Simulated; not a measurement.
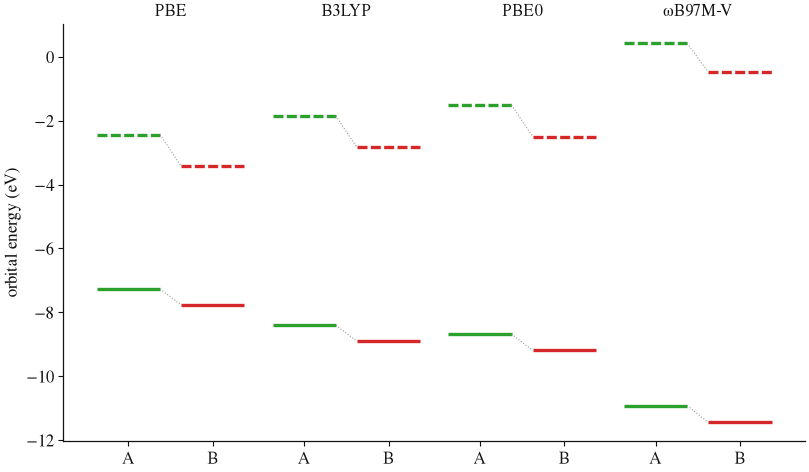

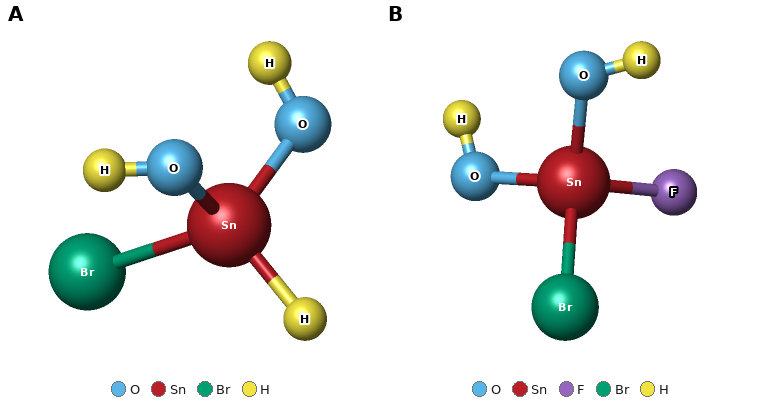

One change: A, SnH₃O₂Br (SMILES [OH][SnH]([OH])[Br]), becomes B, SnH₂O₂BrF (SMILES [OH][Sn]([OH])([F])[Br]). H on Sn is replaced by F. HOMO (solid) and LUMO (dashed) computed in def2-TZVPP at PBE0-D4/def2-TZVP geometries, both minima by their frequencies, gas phase. Empty levels above zero depend strongly on the basis.

Q: What does the change do to HOMO and LUMO?

A: PBE: the HOMO falls by 0.50 eV, the LUMO falls by 0.99 eV, and the separation goes from 4.83 to 4.35 eV. B3LYP: the HOMO falls by 0.50 eV, the LUMO falls by 0.99 eV, and the separation goes from 6.56 to 6.07 eV. PBE0: the HOMO falls by 0.51 eV, the LUMO falls by 0.98 eV, and the separation goes from 7.17 to 6.69 eV. ωB97M-V: the HOMO falls by 0.53 eV, the LUMO falls by 0.90 eV, and the separation goes from 11.35 to 10.97 eV.

Q: Do the functionals agree on the effect?

A: They agree on the direction for both levels; the HOMO shift lies between −0.53 and −0.50 eV and the LUMO shift between −0.99 and −0.90 eV, while the separations themselves differ by up to 6.6 eV between functionals.

Note: core potentials past krypton; spin-orbit coupling is left out, and with Sn it can shift these values.
